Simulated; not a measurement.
## Phonon-limited resistivity of Pd-Re-Pd stack of (100) layers

Wanted: the electron–phonon coupling λ, α²F(ω) and the phonon-limited resistivity of Pd-Re-Pd stack of (100) layers, on meshes from cheap to dear.

Program: an electronic-structure code. Level of theory: DFT PBE, scalar-relativistic, plane waves, PAW; PAW set soft_1. Results are calculated unless marked as measured.

## Step 1: The starting structure

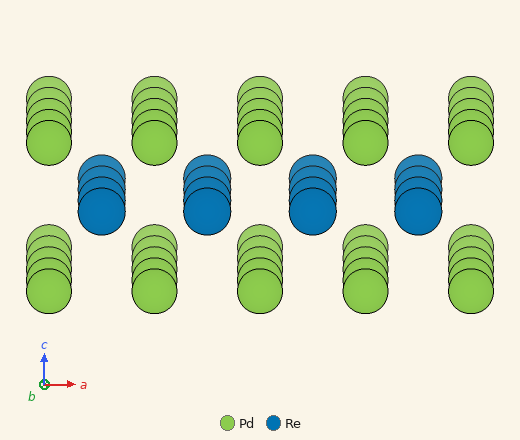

Start, viewed nearly edge on; palladium green, rhenium blue. 4×4×1 cells are drawn. Some periodic images of atoms are drawn too.

The cell holds 3 atoms: 2 Pd and 1 Re. Its edges and angles: a = 2.750 Å, b = 2.750 Å, c = 14.889 Å, α = 90.0°, β = 90.0°, γ = 90.0°. Vacuum lies along c.

## Step 2: Rough relaxation

Large forces or a large pressure at the start call for a first relaxation with loose thresholds.

Input file input.yaml:

```yaml
crystal:
  lattice:
    - [2.74983, 0.0, 0.0]
    - [0.0, 2.74983, 0.0]
    - [0.0, 0.0, 14.88884]
  atoms:
    - { symbol: Pd, position: [0.0, 0.0, 0.36940419] }
    - { symbol: Re, position: [0.5, 0.5, 0.5] }
    - { symbol: Pd, position: [0.0, 0.0, 0.63059581] }
  periodic: [true, true, false]
kpoints:
  mp_grid: { grid: [8, 8, 1] }
hamiltonian:
  xc: pbe
  pseudopotentials: { kind: paw, paw: { folder: soft_1 } }
scf:
  occupations: { method: gaussian, width: 0.1 }
output:
  forces: true
  stress: true
  eigenvalues: true
relax:
  adjacent_minimum: "off"
  f_tol: 0.05
  max_steps: 80
  cell: { stress_2d_tol: 0.02 }
```

Command:

```
> dft run input.yaml --threads 8 --pin off --max-ram 20480MiB --backend cpu --events-out ev --progress --plain --runs-dir out
```

Numbers of over 12 decimals in the logs are rounded to 6 here.

Output:

```text
Warning: crystal.periodic: the lattice vector that does not repeat stood 0.000° off the slab's normal, 14.889 Å along it as the deck builds it. The run solves the slab on a vector along the normal, 31.578 Å long, with every atom where it was (on the deck's vector they left 11.00 Å outside them, and the widest stretch free of ions among them is 1.94 Å). A fractional position that the run reports is one of the run's ce [...]
The last accepted step is kept in <dir> (removed where the run ends without a failure and the disk answers)
crystal.periodic: the lattice vector that does not repeat stood 0.000° off the slab's normal, 14.889 Å along it as the deck builds it. The run solves the slab on a vector along the normal, 31.578 Å long, with every atom where it was (on the deck's vector they left 11.00 Å outside them, and the widest stretch free of ions among them is 1.94 Å). A fractional position that the run reports is one of the run's cell, which [...]
Engine: dft, aarch64-unknown-linux-gnu
Pseudopotentials: kind: paw
Pseudopotential: Pd, paw, valence charge 18, recommended cutoff 420 eV (normal), soft_1/Pd.paw
Pseudopotential: Re, paw, valence charge 15, recommended cutoff 420 eV (normal), soft_1/Re.paw
Functional definition: PBE
  parameter kappa = 0.804
  parameter beta = 0.066725
  exchange = pbe_x(kappa = kappa, mu = beta*pi^2/3)
  correlation = pbe_c(beta = beta)
Crystal: 3 atoms, lattice volume = 238.777 Å³
Basis set: ecut = 420 eV, 4773 PW (Γ), exchange–correlation on 40×40×432 points (8 copies of the dense FFT grid, shifted against one another)
Bands: 31, of which v1, the nominal top of the filled ones, is band 26 counted from 1 (25 counted from 0)
Symmetry: 16 space group operations
Space group: P4/mmm (ITA 123), of the structure as read, at distance tolerance 6.2e-5 Å
k-points: 15 of 64
Non-local potential: Pd, projectors of the file, l = 0: 2, l = 1: 2, l = 2: 2, l = 3: 1
Non-local potential: Re, projectors of the file, l = 0: 3, l = 1: 2, l = 2: 2, l = 3: 1
PAW form: soft (Blöchl's): semilocal exchange-correlation on the pseudo side does not see the compensation charge
PAW one-centre angular grid: Pd, 590 points (default); XC on 64 Gauss nodes
PAW one-centre angular grid: Re, 590 points (default); XC on 64 Gauss nodes
Initial density: superposition of atomic densities (neutral atoms: chi_scale 0, normalization atom)
Initial wavefunctions: pseudopotential atomic-orbital guess
Functional: x = pbe(κ = 0.804, μ = 0.219515), c = pbe(β = 0.066725)
SCF iter   1: F=—  HF=-24820.917971 eV  |F-HF|=—  |Δ(HF+E_count)|=         —  Δρ=1.22e-1  dr2=8.97e1  ethr=3.10e-3  ⟨swp⟩=15.8  Hψ=3622  notcnv=0
preconditioner: auto → LDOS  [metal: Δε(μ)=0.041 eV  Ē_g=5.418 eV  σ=0.100 eV  W_gap=0.22  n_scr=20 (ndim 8)  ℏωp=12.5 eV  f_vac=0.762  D(μ)=5.04/eV (n_scr^D=18)  β→1.0]
SCF iter   2: F=—  HF=-24818.769805 eV  |F-HF|=—  |Δ(HF+E_count)|=    2.15e0  Δρ=9.76e-2  dr2=2.97e1  ethr=3.10e-3  ⟨swp⟩=5.3  Hψ=1571  notcnv=0  defer=9
SCF iter   3: F=—  HF=-24814.613227 eV  |F-HF|=—  |Δ(HF+E_count)|=    4.16e0  Δρ=4.40e-2  dr2=9.53e0  ethr=3.10e-3  ⟨swp⟩=3.8  Hψ=1321  notcnv=0  defer=16
SCF iter   4: F=—  HF=-24813.667225 eV  |F-HF|=—  |Δ(HF+E_count)|=   9.46e-1  Δρ=7.78e-3  dr2=3.42e-1  ethr=3.10e-3  ⟨swp⟩=3.2  Hψ=1015  notcnv=0  defer=13
SCF iter   5: F=—  HF=-24813.649015 eV  |F-HF|=—  |Δ(HF+E_count)|=   1.82e-2  Δρ=1.47e-3  dr2=1.47e-2  ethr=6.71e-4  ⟨swp⟩=3.4  Hψ=965  notcnv=0  defer=11
SCF iter   6: F=—  HF=-24813.651694 eV  |F-HF|=—  |Δ(HF+E_count)|=   2.68e-3  Δρ=1.25e-3  dr2=7.55e-3  ethr=2.88e-5  ⟨swp⟩=3.1  Hψ=1021  notcnv=0  defer=11
SCF iter   7: F=—  HF=-24813.651063 eV  |F-HF|=—  |Δ(HF+E_count)|=   6.31e-4  Δρ=3.06e-4  dr2=4.48e-4  ethr=1.48e-5  ⟨swp⟩=3.0  Hψ=741  notcnv=0  defer=11
SCF iter   8: F=—  HF=-24813.651083 eV  |F-HF|=—  |Δ(HF+E_count)|=   1.97e-5  Δρ=6.29e-5  dr2=2.02e-5  ethr=8.79e-7  ⟨swp⟩=3.5  Hψ=942  notcnv=0  defer=11
SCF iter   9: F=—  HF=-24813.651111 eV  |F-HF|=—  |Δ(HF+E_count)|=   2.76e-5  Δρ=1.97e-5  dr2=1.19e-6  ethr=3.96e-8  ⟨swp⟩=3.3  Hψ=972  notcnv=0  defer=11
SCF iter  10: F=—  HF=-24813.651111 eV  |F-HF|=—  |Δ(HF+E_count)|=   4.70e-7  Δρ=9.30e-6  dr2=3.00e-7  ethr=2.33e-9  ⟨swp⟩=3.8  Hψ=1114  notcnv=0  defer=11
SCF iter  11: F=-24813.651111 eV  HF=-24813.651111 eV  |F-HF|=1.68e-8  |Δ(HF+E_count)|=   2.11e-8  Δρ=2.33e-6  dr2=1.99e-8  ethr=1.96e-10  ⟨swp⟩=17.5  Hψ=2942  notcnv=0
SCF 1 converged in 11 iterations: F = -24813.651111 eV  dr2 = 1.99e-8
  greatest PAW one-centre occupation: 1.000 electrons in one spin orbital (limit 2), on the Re atom at site 1 (counted from 0), in its partial waves of l = 0
relax step   1: F+E_penalty+E_count = -24813.65111114 eV  Δ(F+E_penalty+E_count) = +0.000e0 eV  max|allowed force component| = 5.962e-1 eV/Å  Δτ_max = 0.0000 Å  P = -3.748 N/m  Ω = 238.777 Å³  fix = [c, alpha, beta]  reactions: c -0.000 N/m  (11 SCF iters, dr2 threshold 1.00e-7 eV, accepted)
Crystal: 3 atoms, lattice volume = 233.847 Å³
Basis set: ecut = 420 eV, 4661 PW (Γ), exchange–correlation on 40×40×432 points (8 copies of the dense FFT grid, shifted against one another)
Initial density: handed on by an earlier stage of this run
Initial wavefunctions: those handed on with the density
iter 1 solved again at ethr=1.60e-3 eV; its pass at ethr=3.10e-3 eV (dr2=8.17e-1 eV) is discarded
SCF iter   1: F=—  HF=-24813.713336 eV  |F-HF|=—  |Δ(HF+E_count)|=         —  Δρ=1.52e-2  dr2=8.07e-1  ethr=1.60e-3  ⟨swp⟩=1.7  Hψ=3211  notcnv=0
preconditioner: auto → LDOS  [metal: Δε(μ)=0.053 eV  Ē_g=6.095 eV  σ=0.100 eV  W_gap=0.29  n_scr=20 (ndim 8)  ℏωp=12.6 eV  f_vac=0.763  D(μ)=3.38/eV (n_scr^D=16)  β→1.0]
SCF iter   2: F=—  HF=-24813.670309 eV  |F-HF|=—  |Δ(HF+E_count)|=   4.30e-2  Δρ=1.07e-2  dr2=4.41e-1  ethr=1.58e-3  ⟨swp⟩=3.3  Hψ=939  notcnv=0
SCF iter   3: F=—  HF=-24813.595853 eV  |F-HF|=—  |Δ(HF+E_count)|=   7.45e-2  Δρ=3.56e-3  dr2=5.53e-2  ethr=8.64e-4  ⟨swp⟩=2.9  Hψ=1021  notcnv=0  defer=14
SCF iter   4: F=—  HF=-24813.590949 eV  |F-HF|=—  |Δ(HF+E_count)|=   4.90e-3  Δρ=1.01e-3  dr2=7.02e-3  ethr=1.08e-4  ⟨swp⟩=2.7  Hψ=783  notcnv=0  defer=14
SCF iter   5: F=—  HF=-24813.590546 eV  |F-HF|=—  |Δ(HF+E_count)|=   4.03e-4  Δρ=2.92e-4  dr2=4.27e-4  ethr=1.38e-5  ⟨swp⟩=3.3  Hψ=896  notcnv=0  defer=14
SCF iter   6: F=—  HF=-24813.590568 eV  |F-HF|=—  |Δ(HF+E_count)|=   2.24e-5  Δρ=9.60e-5  dr2=2.31e-5  ethr=8.38e-7  ⟨swp⟩=3.8  Hψ=1027  notcnv=0  defer=14
SCF iter   7: F=—  HF=-24813.590585 eV  |F-HF|=—  |Δ(HF+E_count)|=   1.67e-5  Δρ=2.76e-5  dr2=7.21e-6  ethr=4.53e-8  ⟨swp⟩=3.6  Hψ=988  notcnv=0  defer=14
[...]
SCF iter   6: F=—  HF=-24813.694128 eV  |F-HF|=—  |Δ(HF+E_count)|=   3.13e-5  Δρ=7.57e-5  dr2=1.49e-5  ethr=3.30e-7  ⟨swp⟩=3.7  Hψ=995  notcnv=0  defer=7
SCF iter   7: F=—  HF=-24813.694174 eV  |F-HF|=—  |Δ(HF+E_count)|=   4.57e-5  Δρ=1.97e-5  dr2=1.67e-6  ethr=2.93e-8  ⟨swp⟩=3.4  Hψ=968  notcnv=0  defer=7
SCF iter   8: F=—  HF=-24813.694165 eV  |F-HF|=—  |Δ(HF+E_count)|=   8.70e-6  Δρ=1.60e-5  dr2=8.80e-7  ethr=3.28e-9  ⟨swp⟩=3.9  Hψ=1107  notcnv=0  defer=7
SCF iter   9: F=—  HF=-24813.694165 eV  |F-HF|=—  |Δ(HF+E_count)|=   2.97e-8  Δρ=2.61e-6  dr2=3.37e-8  ethr=1.73e-9  ⟨swp⟩=2.9  Hψ=819  notcnv=0  defer=7
SCF iter  10: F=—  HF=-24813.694165 eV  |F-HF|=—  |Δ(HF+E_count)|=   4.03e-8  Δρ=8.22e-7  dr2=1.33e-9  ethr=6.61e-11  ⟨swp⟩=3.7  Hψ=1011  notcnv=0  defer=7
SCF iter  11: F=—  HF=-24813.694165 eV  |F-HF|=—  |Δ(HF+E_count)|=   2.41e-9  Δρ=1.89e-7  dr2=7.25e-11  ethr=2.61e-12  ⟨swp⟩=3.8  Hψ=1083  notcnv=0  defer=7
SCF iter  12: F=—  HF=-24813.694165 eV  |F-HF|=—  |Δ(HF+E_count)|=   2.14e-9  Δρ=5.80e-8  dr2=6.44e-12  ethr=1.00e-12  ⟨swp⟩=1.9  Hψ=596  notcnv=0  defer=7
iter 13 did not close the SCF: its close was put off until two iterations running show no level that it waits for move by more than its bar (scf_convergence_deferred on its scf_iter line)
SCF iter  13: F=-24813.694165 eV  HF=-24813.694165 eV  |F-HF|=1.82e-11  |Δ(HF+E_count)|=  6.62e-10  Δρ=2.56e-8  dr2=1.02e-12  ethr=1.00e-12  ⟨swp⟩=16.5  Hψ=3592  notcnv=0
iter 14 did not close the SCF: its close was put off until two iterations running show no level that it waits for move by more than its bar (scf_convergence_deferred on its scf_iter line)
SCF iter  14: F=-24813.694165 eV  HF=-24813.694165 eV  |F-HF|=3.64e-11  |Δ(HF+E_count)|=  1.38e-10  Δρ=1.04e-8  dr2=3.82e-13  ethr=1.00e-12  ⟨swp⟩=7.5  Hψ=2579  notcnv=0
SCF iter  15: F=-24813.694165 eV  HF=-24813.694165 eV  |F-HF|=1.89e-10  |Δ(HF+E_count)|=  1.82e-11  Δρ=3.73e-9  dr2=3.54e-14  ethr=1.00e-12  ⟨swp⟩=6.3  Hψ=2214  notcnv=0
SCF 3 converged in 15 iterations: F = -24813.694165 eV  dr2 = 3.54e-14
relax step   3: F+E_penalty+E_count = -24813.69416486 eV  Δ(F+E_penalty+E_count) = -4.305e-2 eV  max|allowed force component| = 9.144e-2 eV/Å  Δτ_max = 0.0496 Å  P = -0.424 N/m  Ω = 236.875 Å³  energy of the carried Pulay correction = +1.554e-4 eV  fix = [c, alpha, beta]  reactions: c -0.000 N/m  (15 SCF iters, accepted)
[...]
relax step   4: F+E_penalty+E_count = -24813.69503290 eV  Δ(F+E_penalty+E_count) = -8.680e-4 eV  max|allowed force component| = 4.819e-3 eV/Å  Δτ_max = 0.0082 Å  P = +0.069 N/m  Ω = 236.708 Å³  energy of the carried Pulay correction = +1.692e-4 eV  fix = [c, alpha, beta]  reactions: c +0.000 N/m  (6 SCF iters, dr2 threshold 3.00e-7 eV, accepted)
[...]
relax step   5: F+E_penalty+E_count = -24813.69503937 eV  Δ(F+E_penalty+E_count) = -6.473e-6 eV  max|allowed force component| = 3.278e-4 eV/Å  Δτ_max = 0.0013 Å  P = +0.010 N/m  Ω = 236.883 Å³  energy of the carried Pulay correction = +1.547e-4 eV  fix = [c, alpha, beta]  reactions: c +0.000 N/m  (6 SCF iters, dr2 threshold 6.19e-9 eV, accepted)
Initial wavefunctions: pseudopotential atomic-orbital guess (no wavefunctions were taken with the density)
iter 1 solved again at ethr=9.02e-8 eV; its pass at ethr=3.10e-3 eV (dr2=4.60e-5 eV) is discarded
SCF iter   1: F=—  HF=-24813.694821 eV  |F-HF|=—  |Δ(HF+E_count)|=         —  Δρ=1.10e-5  dr2=5.73e-8  ethr=9.02e-8  ⟨swp⟩=7.1  Hψ=6003  notcnv=0
preconditioner: auto → LDOS  [metal: Δε(μ)=0.087 eV  Ē_g=5.952 eV  σ=0.100 eV  W_gap=0.40  n_scr=20 (ndim 8)  ℏωp=12.5 eV  f_vac=0.760  D(μ)=3.02/eV (n_scr^D=14)  β→1.0]
SCF iter   2: F=—  HF=-24813.694855 eV  |F-HF|=—  |Δ(HF+E_count)|=   3.44e-5  Δρ=4.87e-6  dr2=4.29e-8  ethr=1.12e-10  ⟨swp⟩=5.1  Hψ=1545  notcnv=0
SCF iter   3: F=—  HF=-24813.694855 eV  |F-HF|=—  |Δ(HF+E_count)|=   6.46e-9  Δρ=1.62e-6  dr2=5.50e-9  ethr=8.40e-11  ⟨swp⟩=2.9  Hψ=976  notcnv=0
SCF iter   4: F=—  HF=-24813.694855 eV  |F-HF|=—  |Δ(HF+E_count)|=   5.62e-9  Δρ=3.51e-7  dr2=2.11e-10  ethr=1.08e-11  ⟨swp⟩=3.3  Hψ=970  notcnv=0
SCF iter   5: F=—  HF=-24813.694855 eV  |F-HF|=—  |Δ(HF+E_count)|=   1.24e-9  Δρ=8.67e-8  dr2=2.14e-11  ethr=1.00e-12  ⟨swp⟩=3.3  Hψ=903  notcnv=0
SCF iter   6: F=—  HF=-24813.694855 eV  |F-HF|=—  |Δ(HF+E_count)|=  6.18e-11  Δρ=3.76e-8  dr2=6.87e-12  ethr=1.00e-12  ⟨swp⟩=1.5  Hψ=552  notcnv=0
SCF iter   7: F=-24813.694855 eV  HF=-24813.694855 eV  |F-HF|=4.00e-11  |Δ(HF+E_count)|=  2.55e-11  Δρ=1.24e-8  dr2=1.13e-12  ethr=1.00e-12  ⟨swp⟩=14.7  Hψ=3283  notcnv=0
SCF 6 converged in 7 iterations: F = -24813.694855 eV  dr2 = 1.13e-12
relax step   6: F+E_penalty+E_count = -24813.69485514 eV  Δ(F+E_penalty+E_count) = +1.842e-4 eV  max|allowed force component| = 2.506e-4 eV/Å  Δτ_max = 0.0000 Å  P = +0.017 N/m  Ω = 236.883 Å³  fix = [c, alpha, beta]  reactions: c +0.000 N/m  stress off target by 1.68e-2 N/m on what of the cell is left free  SCF on the basis re-selected at this cell (its energy is not comparable with the rows above)  (7 SCF iters)
basis re-selected at this cell: Δ(F+E_penalty+E_count) = +1.842e-4 eV, ΔP = +0.006 N/m vs the last step (what re-selecting the basis moved, of the pressure what is left beyond the Pulay correction that the steps carried, after the strain that the cell walked since its last selection, with what the two solves' SCF thresholds leave and, on support functions, any second-order correction that the steps lacked; it is no m [...]
SCF converged after 7 iterations
Free energy (F): -24813.694855 eV
Harris-Foulkes:  -24813.694855 eV  (|F-HF|=4.00e-11)
Internal energy: -24813.679736 eV  (E = F + TS)
E sigma→0 (E₀):  -24813.687296 eV
Entropy (-TS):   -0.015119 eV (-5.040 meV/atom)
Fermi energy:    -4.375847 eV
--- Per-component energies (eV) ---
  E_band       = -1667.665001
  E_kinetic    = 1419.224944
  E_local      = -193387.453708  (includes V_loc(G=0)·N_el)
  E_nonlocal   = 821.859708
  E_hartree    = 95561.340828
  E_xc         = -631.760468
  E_vxc        = -637.905118  (∫ρ·V_xc dr)
  E_paw        = -16326.929375  (= ΣΔE_a)
  E_vpaw       = -1006.073165  (= ΣTr[D̂ρ^β])
  E_aug_tail   = 0.000507  (compensation charges beyond the density's cutoff)
  E_ewald      = 87730.037829
  E_smearing   = -0.015119  (= −TS)
  E_closure    = -0.000000  (closes the sum)
  Σ components = -24813.694855   (vs F -24813.694855, Δ=0.00e0)
--- Forces (eV/Å), atoms counted from 1 ---
  atom   1  Pd     0.00000000     0.00000000     0.00025064
  atom   2  Re    -0.00000000     0.00000000     0.00000000
  atom   3  Pd    -0.00000000    -0.00000000    -0.00025064
  max |Σ_I F_I| component: 1.40e-27 eV/Å
--- 2D stress c σ (N/m, compression-positive) ---
        0.016806       0.000000      -0.000000
        0.000000       0.016806      -0.000000
       -0.000000      -0.000000       0.000000
  P = ½ c Tr σ = 0.0168 N/m
--- Band table (eV; the first three rows and the last of 15) ---
  k-point 0: bands = [... 22 lower, -6.4274, -5.7756, -5.6975, -5.5839, -4.0094, -2.9078, -2.9078, -2.6031, ... 1 higher]
  k-point 1: bands = [... 22 lower, -6.5081, -5.8702, -5.8305, -5.6502, -4.1398, -3.4578, -2.8097, -2.3616, ... 1 higher]
  k-point 2: bands = [... 22 lower, -6.6606, -6.2631, -6.2262, -5.1129, -4.5223, -3.0523, -2.6820, -2.2653, ... 1 higher]
  k-point 14: bands = [... 22 lower, -4.6657, -4.5749, -4.5727, -2.8546, -0.2939, -0.2939, -0.0241, 4.1321, ... 1 higher]
--- Relaxed structure (5 steps of the walk, 4 accepted, 1 SCFs on fresh bases) ---
  F+E_penalty+E_count = -24813.69485514 eV   max|allowed force component| = 2.506e-4 eV/Å   (the final SCF, on the basis selected at the relaxed cell)
  cell:  # Å, volume = 236.8834 Å³
    - [2.738906, 0, 0]
    - [0, 2.738906, 0]
    - [0, 0, 31.577680]
  atoms:
    - { symbol: Pd, position: [0, 0, 0.176046] }
    - { symbol: Re, position: [0.5, 0.5, 0.235749] }
    - { symbol: Pd, position: [0, 0, 0.295453] }
```

Wall time 6.7 s (8 threads of Arm Neoverse V2, shared host); peak memory 0.73 GiB; 46 s of CPU time.

Relaxation path:

```
step  energy less that of the first step (eV)  largest force component (eV/Å)  volume (Å³)
   1                                   0.0000                          0.5962       238.78
   2                                   0.0605                          1.0836       233.85
   3                                  -0.0431                          0.0914       236.88
   4                                  -0.0439                          0.0048       236.71
   5                                  -0.0439                          0.0003       236.88
  6*                                  -0.0437                          0.0003       236.88
```

Relaxation steps marked * repeat the geometry before them on a plane-wave basis chosen anew for their cell, so energy and pressure can jump there. Relaxation step 2 was tried and not accepted.

The run keeps the 16 symmetry operations that it works with, so distortions that break them were not tested.

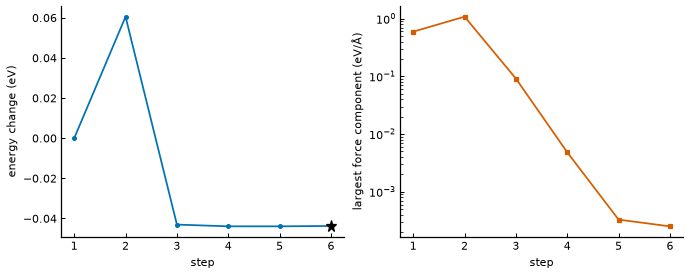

Energy and largest force along the relaxation. Stars mark steps on a basis chosen anew.

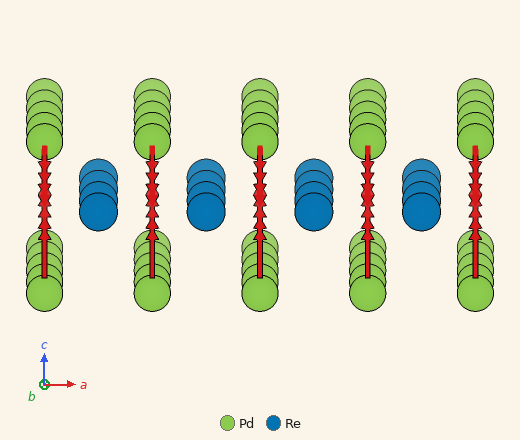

Displacements in the relaxation, exaggerated, measured against the changing cell; the longest in the cell stands for 0.06 Å. 4×4×1 cells are drawn. Some periodic images of atoms are drawn too.

```
cell as run  before  after  change
      a (Å)   2.750  2.739  -0.4 %
      b (Å)   2.750  2.739  -0.4 %
```

The atoms that moved most (Å, along periodic axes as changes of fractional coordinates times the final cell, across vacuum about the mean position):

```
atom     dx     dy      dz  length
 Pd1  0.000  0.000   0.059   0.059
 Pd3  0.000  0.000  -0.059   0.059
```

Final coordinates:

```xyz
3
Lattice="2.7389 0.0000 0.0000 0.0000 2.7389 0.0000 0.0000 0.0000 31.5777" Properties=species:S:1:pos:R:3
Pd    0.0000    0.0000    5.5591
Re    1.3695    1.3695    7.4444
Pd    0.0000    0.0000    9.3297
```

This step gave:

```
metallic on mesh  : yes
gap on the k-mesh : 0 eV
```

The relaxation ends with a largest force component of 2.5e-4 eV/Å.

(Continued in part 2 of 5.)

[Logs are printed without paths, hosts, clocks, repeated set-up lines and the standing remarks that a program may print on its own settings, such as how far it seeks lower states.]

[Hosts, paths, dates, database ids (printed as entryN), source tags and the programs' standing remarks are cut or masked in the printed files.]
